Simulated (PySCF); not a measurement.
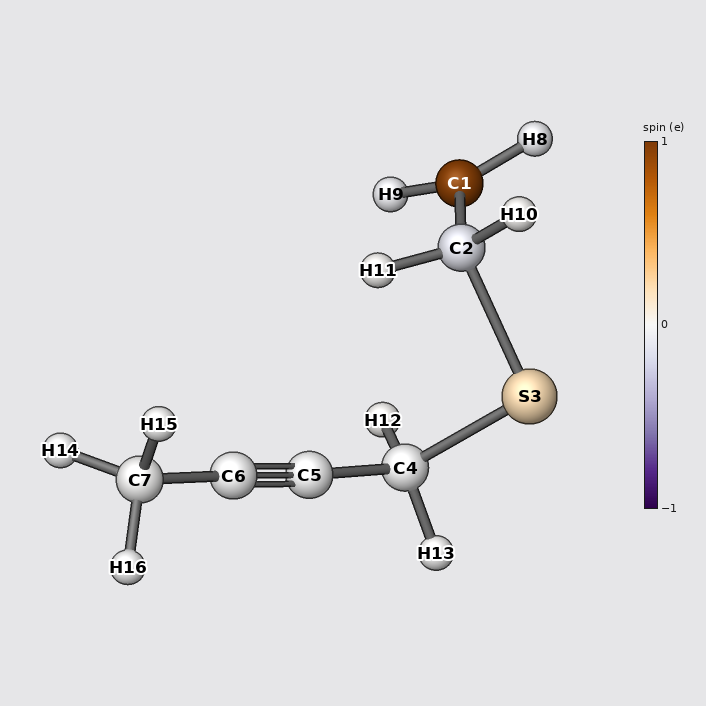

Atoms are coloured by their Mulliken spin populations. Charge 0, doublet. Computed geometry: GFN2-xTB optimisation. No frequency run is at hand to confirm it as a minimum. Method: UKS B3LYP, pcH-1 on C H S, non-relativistic (PySCF 2.14.0).

Give the Mulliken spin populations atom by atom.

```csv
atom,value (e)
C1,0.96
C2,−0.10
S3,0.20
C4,0.00
C5,0.00
C6,0.00
C7,0.00
H8,−0.04
H9,−0.04
H10,0.01
H11,0.01
H12,0.01
H13,0.00
H14,0.00
H15,0.00
H16,0.00
```

Mulliken values depend strongly on the basis set.

Timing: the PySCF run behind this (16 atoms in its input) took 81 s on one thread of Arm Neoverse V1, with a peak memory of 0.97 GiB. The host was shared, so the time is rough.
